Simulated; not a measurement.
**Molecular dynamics, with input and output: MoH₂Cl₃F₃ (part 1 of 4)**

MoH₂Cl₃F₃, computed with RKS LDA/def2-SVP.

It belongs to a series of runs on one base structure; here: dynamics from the highest image of the converged band. Figures and captions count atoms from 1; the log counts them from 0 in places.

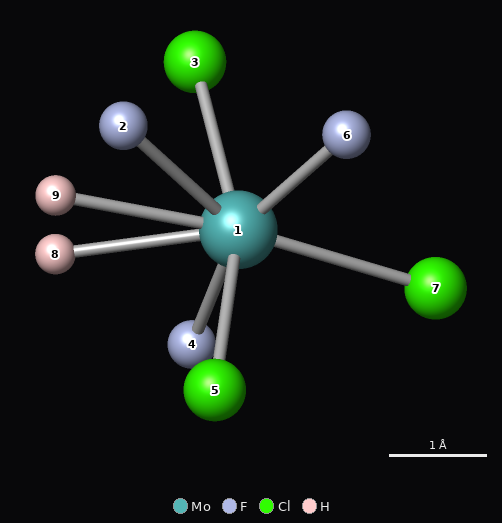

Fig. 1: The structure as given in the input (ball-and-stick view, seen at a tilt; atoms are numbered from 1 in the order of the input). Sticks mark near contacts.

Input
```yaml
crystal:
  periodic: [false, false, false]
  atoms:
    - { symbol: Mo, position_ang: [-0.197376, 0.105745, -0.088262] }
    - { symbol: F, position_ang: [-0.457785, -0.501686, 1.891044] }
    - { symbol: Cl, position_ang: [1.910753, 0.541619, 0.59869] }
    - { symbol: F, position_ang: [-0.288304, 1.799537, -0.849616] }
    - { symbol: Cl, position_ang: [-2.452113, -0.029241, -0.151043] }
    - { symbol: F, position_ang: [0.030045, -1.71204, -0.029164] }
    - { symbol: Cl, position_ang: [0.239548, -0.337689, -2.290622] }
    - { symbol: H, position_ang: [-0.594585, 1.488679, 1.170269] }
    - { symbol: H, position_ang: [-0.59938, 0.761976, 1.752802] }
basis:
  gaussian: { orbitals: def2-SVP }
hamiltonian:
  xc: lda
md:
  timestep: 0.5
  n_steps: 200
  ensemble: nve
  temperature: 300.0
  initial_velocities: maxwell_boltzmann
  seed: 8652
```

Hardware: 4 threads of Intel Xeon (Sapphire Rapids), 32 GiB of memory available, shared host.

Launched with:
```bash
dft run input.yaml --threads 4 --pin off --max-ram 5120MiB --backend cpu --events-out ev --progress --plain --runs-dir out
```

Output
```
Engine: dft, x86_64-unknown-linux-gnu
Functional definition: SPW92
  exchange = slater_x
  correlation = pw_c
1448 factors; their error is unknown
mean field evaluation 1: about -47410.5536 eV, gradient 6.0e1 eV
mean field evaluation 2: about -47172.0245 eV, gradient 3.3e2 eV
mean field evaluation 4: about -47415.6396 eV, gradient 2.2e1 eV
mean field evaluation 8: about -47417.0546 eV, gradient 8.4e-1 eV
mean field evaluation 16: about -47416.9793 eV, gradient 3.1e-3 eV
mean field -47416.97927744 eV, -1742.5418480630 hartree, gradient 5.8e-5 eV, S^2 0.000000; 0 other end points of the search recorded, 0 dependent functions left out
the calculation of the forces begins
reference -47416.97934842 eV, -1742.5418506715 hartree; 47, 47 occupied and 90, 90 virtual orbitals, 1448 factors
md step     0: t =     0.00 fs  T =   300.0 K  F+E_penalty+E_count = -47416.97927744 eV  E_kin = 0.271446 eV  conserved = -47416.70783144 eV  (34 SCF iters)
these checks for a lower state are left out or cut short: starts, cluster_reference, orbital_swaps, neighbouring_geometries, increment
1448 factors; their error is unknown
mean field -47416.97788147 eV, -1742.5417967621 hartree, gradient 1.3e-5 eV, S^2 0.000000; 0 other end points of the search recorded, 0 dependent functions left out
the calculation of the forces begins
reference -47416.97795247 eV, -1742.5417993714 hartree; 47, 47 occupied and 90, 90 virtual orbitals, 1448 factors
md step     1: t =     0.50 fs  T =   298.5 K  F+E_penalty+E_count = -47416.97788147 eV  E_kin = 0.270053 eV  conserved = -47416.70782805 eV  (35 SCF iters)
[... from here on the SCF iterations and repeated set-up lines of each step are left out, up to the last step ...]
md step     2: t =     1.00 fs  T =   294.0 K  F+E_penalty+E_count = -47416.97379417 eV  E_kin = 0.265991 eV  conserved = -47416.70780363 eV  (35 SCF iters)
md step     3: t =     1.50 fs  T =   287.0 K  F+E_penalty+E_count = -47416.96741501 eV  E_kin = 0.259650 eV  conserved = -47416.70776488 eV  (35 SCF iters)
md step     4: t =     2.00 fs  T =   278.1 K  F+E_penalty+E_count = -47416.95936509 eV  E_kin = 0.251646 eV  conserved = -47416.70771941 eV  (36 SCF iters)
md step     5: t =     2.50 fs  T =   268.2 K  F+E_penalty+E_count = -47416.95037332 eV  E_kin = 0.242700 eV  conserved = -47416.70767335 eV  (36 SCF iters)
md step     6: t =     3.00 fs  T =   258.1 K  F+E_penalty+E_count = -47416.94117597 eV  E_kin = 0.233544 eV  conserved = -47416.70763193 eV  (36 SCF iters)
md step     7: t =     3.50 fs  T =   248.5 K  F+E_penalty+E_count = -47416.93243548 eV  E_kin = 0.224837 eV  conserved = -47416.70759872 eV  (36 SCF iters)
md step     8: t =     4.00 fs  T =   239.9 K  F+E_penalty+E_count = -47416.92468314 eV  E_kin = 0.217107 eV  conserved = -47416.70757596 eV  (37 SCF iters)
md step     9: t =     4.50 fs  T =   232.9 K  F+E_penalty+E_count = -47416.91828246 eV  E_kin = 0.210718 eV  conserved = -47416.70756477 eV  (37 SCF iters)
md step    10: t =     5.00 fs  T =   227.5 K  F+E_penalty+E_count = -47416.91341077 eV  E_kin = 0.205846 eV  conserved = -47416.70756526 eV  (37 SCF iters)
md step    11: t =     5.50 fs  T =   223.8 K  F+E_penalty+E_count = -47416.91005736 eV  E_kin = 0.202481 eV  conserved = -47416.70757655 eV  (37 SCF iters)
md step    12: t =     6.00 fs  T =   221.5 K  F+E_penalty+E_count = -47416.90803713 eV  E_kin = 0.200440 eV  conserved = -47416.70759710 eV  (37 SCF iters)
md step    13: t =     6.50 fs  T =   220.4 K  F+E_penalty+E_count = -47416.90701846 eV  E_kin = 0.199394 eV  conserved = -47416.70762432 eV  (37 SCF iters)
md step    14: t =     7.00 fs  T =   219.8 K  F+E_penalty+E_count = -47416.90656658 eV  E_kin = 0.198912 eV  conserved = -47416.70765474 eV  (37 SCF iters)
md step    15: t =     7.50 fs  T =   219.4 K  F+E_penalty+E_count = -47416.90620121 eV  E_kin = 0.198518 eV  conserved = -47416.70768369 eV  (37 SCF iters)
md step    16: t =     8.00 fs  T =   218.6 K  F+E_penalty+E_count = -47416.90546812 eV  E_kin = 0.197762 eV  conserved = -47416.70770640 eV  (37 SCF iters)
md step    17: t =     8.50 fs  T =   216.9 K  F+E_penalty+E_count = -47416.90401647 eV  E_kin = 0.196298 eV  conserved = -47416.70771811 eV  (36 SCF iters)
md step    18: t =     9.00 fs  T =   214.4 K  F+E_penalty+E_count = -47416.90167390 eV  E_kin = 0.193958 eV  conserved = -47416.70771563 eV  (37 SCF iters)
md step    19: t =     9.50 fs  T =   210.9 K  F+E_penalty+E_count = -47416.89849948 eV  E_kin = 0.190803 eV  conserved = -47416.70769660 eV  (36 SCF iters)
md step    20: t =    10.00 fs  T =   206.8 K  F+E_penalty+E_count = -47416.89480461 eV  E_kin = 0.187141 eV  conserved = -47416.70766359 eV  (36 SCF iters)
md step    21: t =    10.50 fs  T =   202.8 K  F+E_penalty+E_count = -47416.89111632 eV  E_kin = 0.183494 eV  conserved = -47416.70762234 eV  (36 SCF iters)
md step    22: t =    11.00 fs  T =   199.5 K  F+E_penalty+E_count = -47416.88808761 eV  E_kin = 0.180506 eV  conserved = -47416.70758163 eV  (37 SCF iters)
md step    23: t =    11.50 fs  T =   197.6 K  F+E_penalty+E_count = -47416.88636401 eV  E_kin = 0.178814 eV  conserved = -47416.70754951 eV  (36 SCF iters)
md step    24: t =    12.00 fs  T =   197.7 K  F+E_penalty+E_count = -47416.88644683 eV  E_kin = 0.178912 eV  conserved = -47416.70753443 eV  (36 SCF iters)
md step    25: t =    12.50 fs  T =   200.1 K  F+E_penalty+E_count = -47416.88857932 eV  E_kin = 0.181040 eV  conserved = -47416.70753884 eV  (36 SCF iters)
md step    26: t =    13.00 fs  T =   204.6 K  F+E_penalty+E_count = -47416.89270053 eV  E_kin = 0.185140 eV  conserved = -47416.70756022 eV  (37 SCF iters)
md step    27: t =    13.50 fs  T =   211.0 K  F+E_penalty+E_count = -47416.89847111 eV  E_kin = 0.190876 eV  conserved = -47416.70759470 eV  (36 SCF iters)
md step    28: t =    14.00 fs  T =   218.5 K  F+E_penalty+E_count = -47416.90534654 eV  E_kin = 0.197712 eV  conserved = -47416.70763495 eV  (36 SCF iters)
md step    29: t =    14.50 fs  T =   226.6 K  F+E_penalty+E_count = -47416.91268048 eV  E_kin = 0.205005 eV  conserved = -47416.70767502 eV  (37 SCF iters)
md step    30: t =    15.00 fs  T =   234.4 K  F+E_penalty+E_count = -47416.91981716 eV  E_kin = 0.212106 eV  conserved = -47416.70771105 eV  (36 SCF iters)
md step    31: t =    15.50 fs  T =   241.4 K  F+E_penalty+E_count = -47416.92615742 eV  E_kin = 0.218417 eV  conserved = -47416.70774091 eV  (37 SCF iters)
md step    32: t =    16.00 fs  T =   246.9 K  F+E_penalty+E_count = -47416.93119710 eV  E_kin = 0.223433 eV  conserved = -47416.70776402 eV  (37 SCF iters)
md step    33: t =    16.50 fs  T =   250.6 K  F+E_penalty+E_count = -47416.93454664 eV  E_kin = 0.226767 eV  conserved = -47416.70777976 eV  (37 SCF iters)
md step    34: t =    17.00 fs  T =   252.2 K  F+E_penalty+E_count = -47416.93594966 eV  E_kin = 0.228163 eV  conserved = -47416.70778621 eV  (38 SCF iters)
md step    35: t =    17.50 fs  T =   251.5 K  F+E_penalty+E_count = -47416.93531327 eV  E_kin = 0.227533 eV  conserved = -47416.70778037 eV  (38 SCF iters)
md step    36: t =    18.00 fs  T =   248.7 K  F+E_penalty+E_count = -47416.93275004 eV  E_kin = 0.224991 eV  conserved = -47416.70775940 eV  (38 SCF iters)
md step    37: t =    18.50 fs  T =   244.1 K  F+E_penalty+E_count = -47416.92861495 eV  E_kin = 0.220893 eV  conserved = -47416.70772245 eV  (37 SCF iters)
md step    38: t =    19.00 fs  T =   238.5 K  F+E_penalty+E_count = -47416.92350850 eV  E_kin = 0.215835 eV  conserved = -47416.70767312 eV  (38 SCF iters)
md step    39: t =    19.50 fs  T =   232.7 K  F+E_penalty+E_count = -47416.91821346 eV  E_kin = 0.210593 eV  conserved = -47416.70762057 eV  (38 SCF iters)
md step    40: t =    20.00 fs  T =   227.6 K  F+E_penalty+E_count = -47416.91355058 eV  E_kin = 0.205973 eV  conserved = -47416.70757750 eV  (37 SCF iters)
md step    41: t =    20.50 fs  T =   223.9 K  F+E_penalty+E_count = -47416.91017965 eV  E_kin = 0.202623 eV  conserved = -47416.70755650 eV  (38 SCF iters)
md step    42: t =    21.00 fs  T =   222.0 K  F+E_penalty+E_count = -47416.90841241 eV  E_kin = 0.200849 eV  conserved = -47416.70756358 eV  (39 SCF iters)
md step    43: t =    21.50 fs  T =   221.6 K  F+E_penalty+E_count = -47416.90812681 eV  E_kin = 0.200532 eV  conserved = -47416.70759468 eV  (39 SCF iters)
md step    44: t =    22.00 fs  T =   222.4 K  F+E_penalty+E_count = -47416.90883554 eV  E_kin = 0.201199 eV  conserved = -47416.70763646 eV  (38 SCF iters)
md step    45: t =    22.50 fs  T =   223.5 K  F+E_penalty+E_count = -47416.90989102 eV  E_kin = 0.202219 eV  conserved = -47416.70767233 eV  (37 SCF iters)
md step    46: t =    23.00 fs  T =   224.4 K  F+E_penalty+E_count = -47416.91074032 eV  E_kin = 0.203051 eV  conserved = -47416.70768961 eV  (37 SCF iters)
md step    47: t =    23.50 fs  T =   224.8 K  F+E_penalty+E_count = -47416.91112366 eV  E_kin = 0.203441 eV  conserved = -47416.70768253 eV  (38 SCF iters)
md step    48: t =    24.00 fs  T =   224.9 K  F+E_penalty+E_count = -47416.91115335 eV  E_kin = 0.203498 eV  conserved = -47416.70765533 eV  (37 SCF iters)
md step    49: t =    24.50 fs  T =   225.1 K  F+E_penalty+E_count = -47416.91125428 eV  E_kin = 0.203636 eV  conserved = -47416.70761820 eV  (38 SCF iters)
md step    50: t =    25.00 fs  T =   225.9 K  F+E_penalty+E_count = -47416.91200778 eV  E_kin = 0.204424 eV  conserved = -47416.70758379 eV  (38 SCF iters)
md step    51: t =    25.50 fs  T =   228.1 K  F+E_penalty+E_count = -47416.91395284 eV  E_kin = 0.206389 eV  conserved = -47416.70756394 eV  (38 SCF iters)
md step    52: t =    26.00 fs  T =   231.9 K  F+E_penalty+E_count = -47416.91739760 eV  E_kin = 0.209830 eV  conserved = -47416.70756722 eV  (38 SCF iters)
md step    53: t =    26.50 fs  T =   237.3 K  F+E_penalty+E_count = -47416.92228340 eV  E_kin = 0.214686 eV  conserved = -47416.70759722 eV  (38 SCF iters)
md step    54: t =    27.00 fs  T =   243.7 K  F+E_penalty+E_count = -47416.92813341 eV  E_kin = 0.220483 eV  conserved = -47416.70765063 eV  (38 SCF iters)
md step    55: t =    27.50 fs  T =   250.2 K  F+E_penalty+E_count = -47416.93411221 eV  E_kin = 0.226396 eV  conserved = -47416.70771623 eV  (38 SCF iters)
md step    56: t =    28.00 fs  T =   255.8 K  F+E_penalty+E_count = -47416.93921034 eV  E_kin = 0.231435 eV  conserved = -47416.70777544 eV  (38 SCF iters)
md step    57: t =    28.50 fs  T =   259.4 K  F+E_penalty+E_count = -47416.94254080 eV  E_kin = 0.234735 eV  conserved = -47416.70780581 eV  (38 SCF iters)
md step    58: t =    29.00 fs  T =   260.7 K  F+E_penalty+E_count = -47416.94368339 eV  E_kin = 0.235894 eV  conserved = -47416.70778972 eV  (38 SCF iters)
md step    59: t =    29.50 fs  T =   260.0 K  F+E_penalty+E_count = -47416.94294395 eV  E_kin = 0.235219 eV  conserved = -47416.70772527 eV  (38 SCF iters)
md step    60: t =    30.00 fs  T =   258.3 K  F+E_penalty+E_count = -47416.94136242 eV  E_kin = 0.233729 eV  conserved = -47416.70763375 eV  (39 SCF iters)
md step    61: t =    30.50 fs  T =   257.3 K  F+E_penalty+E_count = -47416.94036854 eV  E_kin = 0.232813 eV  conserved = -47416.70755551 eV  (38 SCF iters)
md step    62: t =    31.00 fs  T =   258.2 K  F+E_penalty+E_count = -47416.94117000 eV  E_kin = 0.233642 eV  conserved = -47416.70752836 eV  (37 SCF iters)
md step    63: t =    31.50 fs  T =   261.5 K  F+E_penalty+E_count = -47416.94418233 eV  E_kin = 0.236618 eV  conserved = -47416.70756482 eV  (38 SCF iters)
md step    64: t =    32.00 fs  T =   266.6 K  F+E_penalty+E_count = -47416.94884514 eV  E_kin = 0.241202 eV  conserved = -47416.70764327 eV  (38 SCF iters)
md step    65: t =    32.50 fs  T =   272.1 K  F+E_penalty+E_count = -47416.95395190 eV  E_kin = 0.246231 eV  conserved = -47416.70772114 eV  (37 SCF iters)
md step    66: t =    33.00 fs  T =   276.9 K  F+E_penalty+E_count = -47416.95829112 eV  E_kin = 0.250530 eV  conserved = -47416.70776131 eV  (37 SCF iters)
md step    67: t =    33.50 fs  T =   280.1 K  F+E_penalty+E_count = -47416.96122256 eV  E_kin = 0.253474 eV  conserved = -47416.70774891 eV  (38 SCF iters)
md step    68: t =    34.00 fs  T =   282.1 K  F+E_penalty+E_count = -47416.96292053 eV  E_kin = 0.255228 eV  conserved = -47416.70769301 eV  (38 SCF iters)
md step    69: t =    34.50 fs  T =   283.6 K  F+E_penalty+E_count = -47416.96424467 eV  E_kin = 0.256627 eV  conserved = -47416.70761763 eV  (37 SCF iters)
md step    70: t =    35.00 fs  T =   286.0 K  F+E_penalty+E_count = -47416.96637095 eV  E_kin = 0.258821 eV  conserved = -47416.70754986 eV  (38 SCF iters)
md step    71: t =    35.50 fs  T =   290.5 K  F+E_penalty+E_count = -47416.97036171 eV  E_kin = 0.262850 eV  conserved = -47416.70751198 eV  (38 SCF iters)
md step    72: t =    36.00 fs  T =   297.6 K  F+E_penalty+E_count = -47416.97680825 eV  E_kin = 0.269291 eV  conserved = -47416.70751723 eV  (38 SCF iters)
md step    73: t =    36.50 fs  T =   307.3 K  F+E_penalty+E_count = -47416.98562162 eV  E_kin = 0.278055 eV  conserved = -47416.70756694 eV  (38 SCF iters)
md step    74: t =    37.00 fs  T =   318.7 K  F+E_penalty+E_count = -47416.99601206 eV  E_kin = 0.288362 eV  conserved = -47416.70765009 eV  (38 SCF iters)
md step    75: t =    37.50 fs  T =   330.4 K  F+E_penalty+E_count = -47417.00667329 eV  E_kin = 0.298930 eV  conserved = -47416.70774297 eV  (38 SCF iters)
md step    76: t =    38.00 fs  T =   340.8 K  F+E_penalty+E_count = -47417.01616645 eV  E_kin = 0.308353 eV  conserved = -47416.70781297 eV  (38 SCF iters)
md step    77: t =    38.50 fs  T =   348.8 K  F+E_penalty+E_count = -47417.02343497 eV  E_kin = 0.315607 eV  conserved = -47416.70782828 eV  (38 SCF iters)
md step    78: t =    39.00 fs  T =   354.2 K  F+E_penalty+E_count = -47417.02828255 eV  E_kin = 0.320507 eV  conserved = -47416.70777577 eV  (38 SCF iters)
md step    79: t =    39.50 fs  T =   357.9 K  F+E_penalty+E_count = -47417.03155222 eV  E_kin = 0.323876 eV  conserved = -47416.70767592 eV  (38 SCF iters)
md step    80: t =    40.00 fs  T =   361.6 K  F+E_penalty+E_count = -47417.03479002 eV  E_kin = 0.327209 eV  conserved = -47416.70758104 eV  (38 SCF iters)
md step    81: t =    40.50 fs  T =   366.8 K  F+E_penalty+E_count = -47417.03943875 eV  E_kin = 0.331890 eV  conserved = -47416.70754868 eV  (37 SCF iters)
md step    82: t =    41.00 fs  T =   374.0 K  F+E_penalty+E_count = -47417.04597705 eV  E_kin = 0.338375 eV  conserved = -47416.70760247 eV  (37 SCF iters)
md step    83: t =    41.50 fs  T =   382.2 K  F+E_penalty+E_count = -47417.05357317 eV  E_kin = 0.345859 eV  conserved = -47416.70771383 eV  (38 SCF iters)
md step    84: t =    42.00 fs  T =   389.8 K  F+E_penalty+E_count = -47417.06051338 eV  E_kin = 0.352691 eV  conserved = -47416.70782218 eV  (39 SCF iters)
md step    85: t =    42.50 fs  T =   394.8 K  F+E_penalty+E_count = -47417.06511727 eV  E_kin = 0.357243 eV  conserved = -47416.70787407 eV  (39 SCF iters)
md step    86: t =    43.00 fs  T =   396.4 K  F+E_penalty+E_count = -47417.06655849 eV  E_kin = 0.358707 eV  conserved = -47416.70785104 eV  (39 SCF iters)
md step    87: t =    43.50 fs  T =   395.0 K  F+E_penalty+E_count = -47417.06516937 eV  E_kin = 0.357399 eV  conserved = -47416.70777019 eV  (38 SCF iters)
md step    88: t =    44.00 fs  T =   391.8 K  F+E_penalty+E_count = -47417.06219355 eV  E_kin = 0.354525 eV  conserved = -47416.70766845 eV  (39 SCF iters)
md step    89: t =    44.50 fs  T =   388.6 K  F+E_penalty+E_count = -47417.05921697 eV  E_kin = 0.351633 eV  conserved = -47416.70758438 eV  (37 SCF iters)
md step    90: t =    45.00 fs  T =   386.8 K  F+E_penalty+E_count = -47417.05755751 eV  E_kin = 0.350011 eV  conserved = -47416.70754622 eV  (37 SCF iters)
md step    91: t =    45.50 fs  T =   387.1 K  F+E_penalty+E_count = -47417.05781135 eV  E_kin = 0.350245 eV  conserved = -47416.70756607 eV  (37 SCF iters)
md step    92: t =    46.00 fs  T =   389.1 K  F+E_penalty+E_count = -47417.05965957 eV  E_kin = 0.352022 eV  conserved = -47416.70763729 eV  (38 SCF iters)
md step    93: t =    46.50 fs  T =   391.5 K  F+E_penalty+E_count = -47417.06197903 eV  E_kin = 0.354245 eV  conserved = -47416.70773449 eV  (37 SCF iters)
md step    94: t =    47.00 fs  T =   392.8 K  F+E_penalty+E_count = -47417.06325570 eV  E_kin = 0.355438 eV  conserved = -47416.70781730 eV  (37 SCF iters)
md step    95: t =    47.50 fs  T =   391.7 K  F+E_penalty+E_count = -47417.06222608 eV  E_kin = 0.354384 eV  conserved = -47416.70784219 eV  (37 SCF iters)
md step    96: t =    48.00 fs  T =   387.7 K  F+E_penalty+E_count = -47417.05854401 eV  E_kin = 0.350759 eV  conserved = -47416.70778476 eV  (37 SCF iters)
md step    97: t =    48.50 fs  T =   381.8 K  F+E_penalty+E_count = -47417.05313253 eV  E_kin = 0.345471 eV  conserved = -47416.70766183 eV  (37 SCF iters)
md step    98: t =    49.00 fs  T =   376.2 K  F+E_penalty+E_count = -47417.04789618 eV  E_kin = 0.340361 eV  conserved = -47416.70753496 eV  (38 SCF iters)
md step    99: t =    49.50 fs  T =   372.8 K  F+E_penalty+E_count = -47417.04477400 eV  E_kin = 0.337296 eV  conserved = -47416.70747834 eV  (38 SCF iters)
md step   100: t =    50.00 fs  T =   372.6 K  F+E_penalty+E_count = -47417.04462497 eV  E_kin = 0.337097 eV  conserved = -47416.70752749 eV  (37 SCF iters)
md step   101: t =    50.50 fs  T =   374.7 K  F+E_penalty+E_count = -47417.04670061 eV  E_kin = 0.339049 eV  conserved = -47416.70765169 eV  (36 SCF iters)
md step   102: t =    51.00 fs  T =   377.2 K  F+E_penalty+E_count = -47417.04910414 eV  E_kin = 0.341327 eV  conserved = -47416.70777710 eV  (38 SCF iters)
md step   103: t =    51.50 fs  T =   378.0 K  F+E_penalty+E_count = -47417.04990154 eV  E_kin = 0.342063 eV  conserved = -47416.70783810 eV  (37 SCF iters)
md step   104: t =    52.00 fs  T =   376.1 K  F+E_penalty+E_count = -47417.04812879 eV  E_kin = 0.340316 eV  conserved = -47416.70781273 eV  (38 SCF iters)
md step   105: t =    52.50 fs  T =   371.8 K  F+E_penalty+E_count = -47417.04414990 eV  E_kin = 0.336426 eV  conserved = -47416.70772406 eV  (37 SCF iters)
md step   106: t =    53.00 fs  T =   366.6 K  F+E_penalty+E_count = -47417.03932837 eV  E_kin = 0.331711 eV  conserved = -47416.70761733 eV  (39 SCF iters)
md step   107: t =    53.50 fs  T =   362.3 K  F+E_penalty+E_count = -47417.03532951 eV  E_kin = 0.327792 eV  conserved = -47416.70753734 eV  (38 SCF iters)
```

Cost: the LDA/def2-SVP dynamics run behind this (9 atoms in its input) took 3.3 min on 4 threads of Intel Xeon Platinum 8488C (Sapphire Rapids). The machine was shared, so the time is rough. The program was a development build.
